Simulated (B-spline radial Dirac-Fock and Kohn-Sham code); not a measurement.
Cf³⁺, configuration [Rn] 5f9. Method: independent-particle rates on relativistic LDA orbitals of the hole state (multipoles to L = 3), energies from Dirac–Fock ΔSCF (computed with a radial B-spline solver).

A figure with this caption is to be made: «X-ray emission lines that fill an L3 (2p3/2) hole, broadened by a Gaussian of 15 eV full width, on a logarithmic intensity axis. Multiplet splitting by the open shell is left out.» What will it show?

The strongest line is L3-M5 (Lα1) at 15.656 keV with 66.3 % of the photons, then L3-N5 (Lβ2) at 18.969 keV (14 %), L3-M4 (Lα2) at 15.419 keV (7.6 %), L3-M1 (Ll) at 13.137 keV (4.9 %), L3-O5 at 19.778 keV (3.0 %). The hole has a width of 9.73 eV and a fluorescence yield of 0.494.

The result:

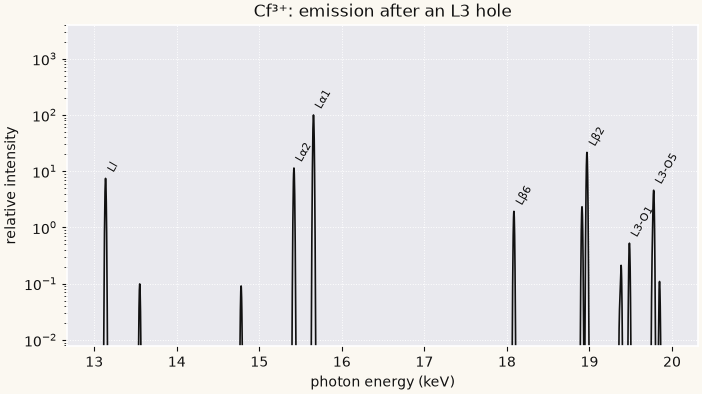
